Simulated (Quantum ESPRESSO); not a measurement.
# Band extrema and thermoelectric coefficients of GaP

Wanted: the gap, valleys, effective masses and constant-relaxation-time transport of GaP.

Calculated with Quantum ESPRESSO 7.5; DFT PBEsol, scalar-relativistic, plane waves, GBRV ultrasoft pseudopotentials.

### 1. Starting point

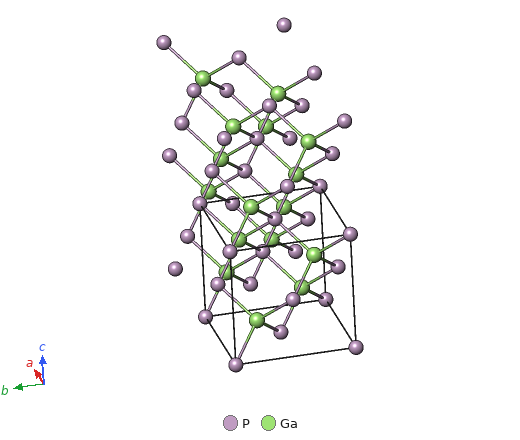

The starting structure, seen from a free direction (phosphorus pink, gallium green). 2×1×2 cells are drawn. This picture shows the conventional cell, with its axes. Bonds to atoms that aren't drawn are left out. Some periodic images of atoms are drawn too.

As a file:

```cif
data_structure
_symmetry_space_group_name_H-M 'P 1'
_symmetry_Int_Tables_number 1
_cell_length_a 3.8544
_cell_length_b 3.8544
_cell_length_c 3.8544
_cell_angle_alpha 60.000
_cell_angle_beta 60.000
_cell_angle_gamma 60.000
_cell_volume 40.49
loop_
_atom_site_label
_atom_site_type_symbol
_atom_site_fract_x
_atom_site_fract_y
_atom_site_fract_z
_atom_site_occupancy
P1 P 0.00000 0.00000 0.00000 1
Ga2 Ga 0.25000 0.25000 0.25000 1
```

### 2. A first look on a coarse mesh

A coarse mesh with broad smearing shows cheaply whether there is a gap and how far the cell is from rest. The later settings follow from it.

Contents of probe.in:

```
&control
   calculation = 'scf'
   prefix = 'x'
   outdir = './tmp'
   pseudo_dir = './pseudo'
   tprnfor = .true.
   tstress = .true.
   verbosity = 'high'
/
&system
   ibrav = 0
   nat = 2
   ntyp = 2
   ecutwfc = 45.0
   ecutrho = 270.0
   occupations = 'smearing'
   smearing = 'gaussian'
   degauss = 0.01
/
&electrons
   conv_thr = 1.0d-07
   mixing_beta = 0.7
   electron_maxstep = 100
/
ATOMIC_SPECIES
 P      30.9738  P.upf
 Ga     69.7230  Ga.upf
CELL_PARAMETERS angstrom
     0.000000000    2.725500000    2.725500000
     2.725500000    0.000000000    2.725500000
     2.725500000    2.725500000    0.000000000
ATOMIC_POSITIONS crystal
 P      0.000000000   0.000000000   0.000000000
 Ga     0.250000000   0.250000000   0.250000000
K_POINTS automatic
 6 6 6 0 0 0
```

On the command line:

```
$ OMP_NUM_THREADS=1 mpirun -n 4 pw.x -nk 4 -in probe.in > probe.out
```

What it wrote:

```text
Program PWSCF v.7.5

     This program is part of the open-source Quantum ESPRESSO suite
     for quantum simulation of materials; please cite
         "P. Giannozzi et al., J. Phys.:Condens. Matter 21 395502 (2009);
         "P. Giannozzi et al., J. Phys.:Condens. Matter 29 465901 (2017);
         "P. Giannozzi et al., J. Chem. Phys. 152 154105 (2020);
     in publications or presentations arising from this work. More details at

     Message from routine setup:
     using ibrav=0 with symmetry is DISCOURAGED, use correct ibrav instead

     G-vector sticks info
     --------------------
     sticks:   dense  smooth     PW     G-vecs:    dense   smooth      PW
     Sum         979     661    199                20395    11113    1917

     Using Slab Decomposition

     bravais-lattice index     =            0
     lattice parameter (alat)  =       7.2838  a.u.
     unit-cell volume          =     273.2531 (a.u.)^3
     number of atoms/cell      =            2
     number of atomic types    =            2
     number of electrons       =        24.00
     number of Kohn-Sham states=           16
     kinetic-energy cutoff     =      45.0000  Ry
     charge density cutoff     =     270.0000  Ry
     scf convergence threshold =      1.0E-07
     mixing beta               =       0.7000
     number of iterations used =            8  plain     mixing
     Exchange-correlation= SLA  PW   PSX  PSC
                           (   1   4  10   8   0   0   0)

     celldm(1)=   7.283834  celldm(2)=   0.000000  celldm(3)=   0.000000
     celldm(4)=   0.000000  celldm(5)=   0.000000  celldm(6)=   0.000000

     crystal axes: (cart. coord. in units of alat)
               a(1) = (   0.000000   0.707107   0.707107 )
               a(2) = (   0.707107   0.000000   0.707107 )
               a(3) = (   0.707107   0.707107   0.000000 )

     reciprocal axes: (cart. coord. in units 2 pi/alat)
               b(1) = ( -0.707107  0.707107  0.707107 )
               b(2) = (  0.707107 -0.707107  0.707107 )
               b(3) = (  0.707107  0.707107 -0.707107 )

     PseudoPot. # 1 for P  read from file:
     ./pseudo/P.upf
     Pseudo is Ultrasoft + core correction, Zval =  5.0
     Using radial grid of  903 points,  6 beta functions with:
                l(1) =   0
                l(2) =   0
                l(3) =   1
                l(4) =   1
                l(5) =   2
                l(6) =   2
     Q(r) pseudized with  8 coefficients,  rinner =    1.300   1.300   1.300
                                                       1.300   1.300

     PseudoPot. # 2 for Ga read from file:
     ./pseudo/Ga.upf
     Pseudo is Ultrasoft + core correction, Zval = 19.0
     Using radial grid of  871 points,  6 beta functions with:
                l(1) =   0
                l(2) =   0
                l(3) =   1
                l(4) =   1
                l(5) =   2
                l(6) =   2
     Q(r) pseudized with  8 coefficients,  rinner =    1.250   1.250   1.250
                                                       1.250   1.250

     atomic species   valence    mass     pseudopotential
     P                 5.00    30.97380     P ( 1.00)
     Ga               19.00    69.72300     Ga( 1.00)

     24 Sym. Ops. (no inversion) found

                                    s                        frac. trans.

      isym =  1     identity

 cryst.   s( 1) = (     1          0          0      )
                  (     0          1          0      )
                  (     0          0          1      )

 cart.    s( 1) = (  1.0000000 -0.0000000  0.0000000 )
                  ( -0.0000000  1.0000000  0.0000000 )
                  ( -0.0000000  0.0000000  1.0000000 )

      isym =  2     180 deg rotation - cart. axis [0,0,1]

 cryst.   s( 2) = (     0          1         -1      )
                  (     1          0         -1      )
                  (     0          0         -1      )

 cart.    s( 2) = ( -1.0000000  0.0000000  0.0000000 )
                  (  0.0000000 -1.0000000  0.0000000 )
                  (  0.0000000 -0.0000000  1.0000000 )

      isym =  3     180 deg rotation - cart. axis [0,1,0]

 cryst.   s( 3) = (     0         -1          1      )
                  (     0         -1          0      )
                  (     1         -1          0      )

 cart.    s( 3) = ( -1.0000000 -0.0000000 -0.0000000 )
                  (  0.0000000  1.0000000 -0.0000000 )
                  (  0.0000000  0.0000000 -1.0000000 )

      isym =  4     180 deg rotation - cart. axis [1,0,0]

 cryst.   s( 4) = (    -1          0          0      )
                  (    -1          0          1      )
                  (    -1          1          0      )

 cart.    s( 4) = (  1.0000000  0.0000000 -0.0000000 )
                  ( -0.0000000 -1.0000000 -0.0000000 )
                  ( -0.0000000 -0.0000000 -1.0000000 )

      isym =  5     120 deg rotation - cart. axis [-1,-1,-1]

 cryst.   s( 5) = (     0          0          1      )
[...]
cart.    s( 5) = (  0.0000000  1.0000000 -0.0000000 )
[...]
isym =  6     120 deg rotation - cart. axis [-1,1,1]

 cryst.   s( 6) = (     1         -1          0      )
[...]
cart.    s( 6) = ( -0.0000000 -1.0000000 -0.0000000 )
[...]
isym =  7     120 deg rotation - cart. axis [1,1,-1]

 cryst.   s( 7) = (    -1          1          0      )
[...]
cart.    s( 7) = ( -0.0000000  1.0000000  0.0000000 )
[...]
isym =  8     120 deg rotation - cart. axis [1,-1,1]

 cryst.   s( 8) = (     0          0         -1      )
[...]
cart.    s( 8) = (  0.0000000 -1.0000000  0.0000000 )
[...]
isym =  9     120 deg rotation - cart. axis [1,1,1]

 cryst.   s( 9) = (     0          1          0      )
[...]
cart.    s( 9) = ( -0.0000000  0.0000000  1.0000000 )
[...]
isym = 10     120 deg rotation - cart. axis [-1,1,-1]

 cryst.   s(10) = (    -1          0          1      )
[...]
cart.    s(10) = (  0.0000000 -0.0000000  1.0000000 )
[...]
isym = 11     120 deg rotation - cart. axis [1,-1,-1]

 cryst.   s(11) = (     1          0         -1      )
[...]
cart.    s(11) = (  0.0000000  0.0000000 -1.0000000 )
[...]
isym = 12     120 deg rotation - cart. axis [-1,-1,1]

 cryst.   s(12) = (     0         -1          0      )
[...]
-86.2238 -86.2238 -86.2237  -6.8890  -6.8573  -6.8573  -6.7638  -6.7638
    -4.5249   5.2228   7.2632   7.2632   9.9718  12.0105  12.0105  12.5787

     occupation numbers
     1.0000   1.0000   1.0000   1.0000   1.0000   1.0000   1.0000   1.0000
     1.0000   1.0000   1.0000   1.0000   0.0000   0.0000   0.0000   0.0000

          k = 0.2357 0.2357-0.2357 (  1399 PWs)   bands (ev):

   -86.2238 -86.2238 -86.2237  -6.9304  -6.8445  -6.8445  -6.7603  -6.7603
    -3.5677   2.3865   6.7233   6.7233   9.4458  12.3796  12.3796  15.1104

     occupation numbers
     1.0000   1.0000   1.0000   1.0000   1.0000   1.0000   1.0000   1.0000
     1.0000   1.0000   1.0000   1.0000   0.0000   0.0000   0.0000   0.0000

          k =-0.3536-0.3536 0.3536 (  1404 PWs)   bands (ev):

   -86.2240 -86.2237 -86.2237  -6.9491  -6.8401  -6.8401  -6.7564  -6.7564
    -2.7908   0.9451   6.5109   6.5109   9.2175  12.2777  12.2777  15.7211

     occupation numbers
     1.0000   1.0000   1.0000   1.0000   1.0000   1.0000   1.0000   1.0000
     1.0000   1.0000   1.0000   1.0000   0.0000   0.0000   0.0000   0.0000

          k = 0.2357 0.0000-0.0000 (  1383 PWs)   bands (ev):

[...]
occupation numbers
[...]
k = 0.3536 0.1179-0.1179 (  1384 PWs)   bands (ev):

[...]
occupation numbers
[...]
k =-0.2357-0.4714 0.4714 (  1398 PWs)   bands (ev):

[...]
occupation numbers
[...]
k =-0.1179-0.3536 0.3536 (  1398 PWs)   bands (ev):

[...]
occupation numbers
[...]
k = 0.0000-0.2357 0.2357 (  1380 PWs)   bands (ev):

[...]
occupation numbers
[...]
k = 0.4714 0.0000-0.0000 (  1379 PWs)   bands (ev):

[...]
occupation numbers
[...]
k =-0.1179-0.5893 0.5893 (  1386 PWs)   bands (ev):

[...]
occupation numbers
[...]
k =-0.0000-0.4714 0.4714 (  1386 PWs)   bands (ev):

[...]
occupation numbers
[...]
k =-0.7071 0.0000 0.0000 (  1362 PWs)   bands (ev):

[...]
occupation numbers
[...]
k =-0.2357-0.4714 0.7071 (  1392 PWs)   bands (ev):

[...]
occupation numbers
[...]
k =-0.1179-0.3536 0.5893 (  1400 PWs)   bands (ev):

   -86.2238 -86.2238 -86.2236  -6.9600  -6.8304  -6.8122  -6.7751  -6.7562
    -2.1175   1.1948   3.8983   5.1303  11.4748  12.0850  13.9093  15.3565

     occupation numbers
     1.0000   1.0000   1.0000   1.0000   1.0000   1.0000   1.0000   1.0000
     1.0000   1.0000   1.0000   1.0000   0.0000   0.0000   0.0000   0.0000

          k =-0.7071 0.2357 0.0000 (  1396 PWs)   bands (ev):

   -86.2238 -86.2236 -86.2236  -6.9709  -6.8188  -6.8042  -6.7851  -6.7506
    -1.8071   0.9828   4.2180   4.3273  11.0025  11.2054  15.1010  15.1266

     occupation numbers
     1.0000   1.0000   1.0000   1.0000   1.0000   1.0000   1.0000   1.0000
     1.0000   1.0000   1.0000   1.0000   0.0000   0.0000   0.0000   0.0000

     the Fermi energy is     8.2292 ev

!    total energy              =    -430.52992438 Ry
     estimated scf accuracy    <       0.00000006 Ry
     smearing contrib. (-TS)   =      -0.00000000 Ry
     internal energy E=F+TS    =    -430.52992438 Ry

     The total energy is F=E-TS. E is the sum of the following terms:
     one-electron contribution =    -396.47319987 Ry
     hartree contribution      =     206.44205537 Ry
     xc contribution           =     -53.90099376 Ry
     ewald contribution        =    -186.59778612 Ry

     convergence has been achieved in  10 iterations

     Forces acting on atoms (cartesian axes, Ry/au):

     atom    1 type  1   force =     0.00000000    0.00000000   -0.00000000
     atom    2 type  2   force =     0.00000000    0.00000000    0.00000000
     The non-local contrib.  to forces
     atom    1 type  1   force =    -0.00000000   -0.00000000    0.00000000
     atom    2 type  2   force =     0.00000000   -0.00000000    0.00000000
     The ionic contribution  to forces
     atom    1 type  1   force =     0.00000000   -0.00000000   -0.00000000
     atom    2 type  2   force =    -0.00000000    0.00000000   -0.00000000
     The local contribution  to forces
     atom    1 type  1   force =    -0.00000000    0.00000000    0.00000000
     atom    2 type  2   force =     0.00000000    0.00000000    0.00000000
     The core correction contribution to forces
     atom    1 type  1   force =     0.00000000    0.00000000   -0.00000000
     atom    2 type  2   force =     0.00000000    0.00000000    0.00000000
     The Hubbard contrib.    to forces
     atom    1 type  1   force =     0.00000000    0.00000000    0.00000000
     atom    2 type  2   force =     0.00000000    0.00000000    0.00000000
     The SCF correction term to forces
     atom    1 type  1   force =    -0.00000000   -0.00000000   -0.00000000
     atom    2 type  2   force =    -0.00000000    0.00000000    0.00000000

     Total force =     0.000000     Total SCF correction =     0.000000

     Computing stress (Cartesian axis) and pressure

          total   stress  (Ry/bohr**3)                   (kbar)     P=      -15.46
  -0.00010508  -0.00000000  -0.00000000          -15.46       -0.00       -0.00
  -0.00000000  -0.00010508  -0.00000000           -0.00      -15.46       -0.00
  -0.00000000  -0.00000000  -0.00010508           -0.00       -0.00      -15.46

     kinetic stress (kbar)   9961.19      0.00      0.00
                                0.00   9961.19      0.00
                                0.00      0.00   9961.19

     local   stress (kbar) -12006.09      0.00     -0.00
                                0.00 -12006.09      0.00
                               -0.00      0.00 -12006.09

     nonloc. stress (kbar)   6396.99     -0.00     -0.00
                               -0.00   6396.99     -0.00
                               -0.00     -0.00   6396.99

     hartree stress (kbar)  37045.84      0.00     -0.00
                                0.00  37045.84     -0.00
                               -0.00     -0.00  37045.84

     exc-cor stress (kbar)  -2365.23      0.00     -0.00
                                0.00  -2365.23     -0.00
                               -0.00     -0.00  -2365.23

     corecor stress (kbar)  -5563.35     -0.00     -0.00
                               -0.00  -5563.35     -0.00
                               -0.00     -0.00  -5563.35

     ewald   stress (kbar) -33484.80      0.00      0.00
                                0.00 -33484.80      0.00
                                0.00      0.00 -33484.80

     hubbard stress (kbar)      0.00      0.00      0.00
                                0.00      0.00      0.00
                                0.00      0.00      0.00

     DFT-D   stress (kbar)      0.00      0.00      0.00
[...]
XDM     stress (kbar)      0.00      0.00      0.00
[...]
dft-nl  stress (kbar)      0.00      0.00      0.00
                                0.00      0.00      0.00
                                0.00      0.00      0.00

     TS-vdW  stress (kbar)      0.00      0.00      0.00
                                0.00      0.00      0.00
                                0.00      0.00      0.00

     MDB     stress (kbar)      0.00      0.00      0.00
                                0.00      0.00      0.00
                                0.00      0.00      0.00

     3D-RISM stress (kbar)      0.00      0.00      0.00
                                0.00      0.00      0.00
                                0.00      0.00      0.00

     Writing all to output data dir ./tmp/x.save/ :
     XML data file, charge density, pseudopotentials, collected wavefunctions

   JOB DONE.
```

Run time: 3.4 s. Hardware: 4 MPI ranks of Intel Xeon Platinum 8559C (Emerald Rapids), shared host; peak memory 0.08 GiB.

Numbers from this step:

* free energy: -5857.6580 eV
* energy per atom: -2928.8290 eV
* volume per atom: 20.25 Å³
* pressure: -1.546 GPa
* gap on the ground-state mesh: 1.514 eV

The cell starts stretched (-1.5 GPa), and the mesh shows a gap of 1.51 eV.

(Continued in part 2 of 7.)

[Launcher and loader lines and one remark on files are left out of these logs.]

[Logs are printed without paths, hosts, clocks, repeated set-up lines and the standing remarks that a program may print on its own settings, such as how far it seeks lower states.]

[Hosts, paths, dates, database ids (printed as entryN), source tags and the programs' standing remarks are cut or masked in the printed files.]
